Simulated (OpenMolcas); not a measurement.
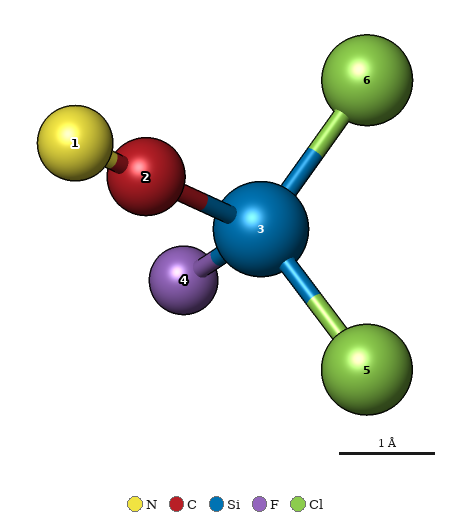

*The input geometry (ball-and-stick view, seen at a tilt; atoms are numbered from 1 in the order of the input).*

Bond lengths as drawn: Cl–Si 2.01 Å, C–N 1.15 Å, C–Si 1.83 Å and F–Si 1.57 Å.

## CCl₂FNSi: excited-state calculation

- system: CCl₂FNSi, SMILES N#C[Si](F)(Cl)Cl
- method: CASPT2/ANO-R1, sfX2C (OpenMolcas 26.06)

The run did not end well. The geometry comes from this level: PBE0-D4/def2-TZVP.

### Input
```
>>> EXPORT MOLCAS_PRINT=2

&GATEWAY
  Coord
  coord.xyz
  Basis
  ANO-R1
  Group
  NoSym
  RICD

&SEWARD

&RASSCF
  FileOrb
  $CurrDir/step2.RasOrb
  Spin
  1
  Nactel
  6 0 0
  Inactive
  32
  Ras2
  5
  CIRoot
  3 3 1
  OrbListing
  Nothing

&CASPT2
  Multistate
  all
```

### File coord.xyz
```
6

N      1.752600    -1.361000     1.114200
C      0.923100    -0.763300     0.585900
Si    -0.381900     0.210300    -0.249400
F     -1.471500    -0.801900    -0.758800
Cl     0.422900     1.177100    -1.812500
Cl    -1.203100     1.474700     1.074300
```

Launch command:
```bash
export MOLCAS_MEM=2
pymolcas step9.input > step9.log
```

### The program's output
```
--- Start Module: gateway ---

                                              &GATEWAY

                       available to each process: 2.0 MB of memory, 1 thread

---------------------------------------------------------------------------------------------
  Nr.	 Label		Type		Offset		Length	   Atime	  Address
---------------------------------------------------------------------------------------------
  1	FILETABL    	CHAR	-35280054919752	       26929           5	[0x55556a0630c0]
  2	DBSC        	CHAR	    -297833208	     1456001          58	[0x756b9f69c010]
---------------------------------------------------------------------------------------------
Maximal available memory for Molcas = 517070
 ?mma_allo_?D: error: out-of-memory
 label: Shells
  available (kB):          517
  required  (kB):          792

--- Stop Module: gateway /rc=-6 ---

.########################.
.# Non-zero return code #.
.########################.

    Timing: Wall=0.07 User=0.04 System=0.02
```

### Outcome

```tsv
quantity	value
outcome	ended with an error
hardware	1 thread of AMD EPYC (Zen 3), 192 GiB of memory available, shared host
peak memory	0.085 GiB
```

Some settings of this run were drawn to be unusual or wrong (mem set to 2 (from default)). The run ended with an error.

Timing: the OpenMolcas run behind this (6 atoms in its input) lasted 0.28 s of wall time on one thread of AMD EPYC 7R43 (Zen 3). The machine was shared with other jobs.
